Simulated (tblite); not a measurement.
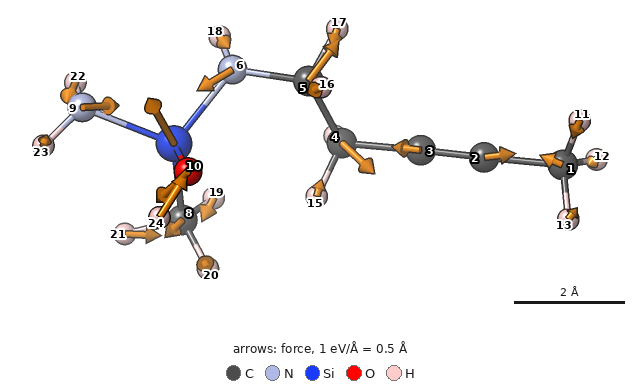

Starting geometry of C$_{6}$H$_{14}$N$_{2}$OSi with the computed forces as orange arrows. A ball-and-stick model, seen at a tilt.

Level of theory: tblite 0.8.0, GFN2-xTB geometry optimisation, gas phase. 

### Is this structure relaxed? If not, where do the atoms go?

It isn't relaxed: the largest force vector, on the Si atom, is 3.03 eV/Å. The final displacements have little in common with the starting forces (cosine between the two patterns 0.25). The atom that moves furthest after the best rigid fit is an H atom (1.35 Å). Largest moves by element: H 1.35 Å, O 0.55 Å, C 0.42 Å, N 0.36 Å, Si 0.21 Å. Among the contacts that change: O–Si 1.720 → 1.630 Å, N–Si 1.806 → 1.735 Å, H–O 1.004 → 0.954 Å, H–N 1.053 → 1.006 Å. Among the angles between lasting bonds that change: Si–N–H 107.2° → 118.2°, C–Si–O 112.6° → 102.3°, Si–O–H 110.3° → 118.6°. Among other motions, groups turn about O–Si by about 130°, C–Si by about 40°, C–N by about 30°. After 212 geometry steps the energy has fallen by 91.5 kJ/mol.

Timing: the GFN2-xTB geometry optimisation behind this (24 atoms in its input) took 4.4 s on one thread of Intel Xeon at 2.5 GHz, with a peak memory of 0.18 GiB. The host was shared with other jobs, which can slow a run.
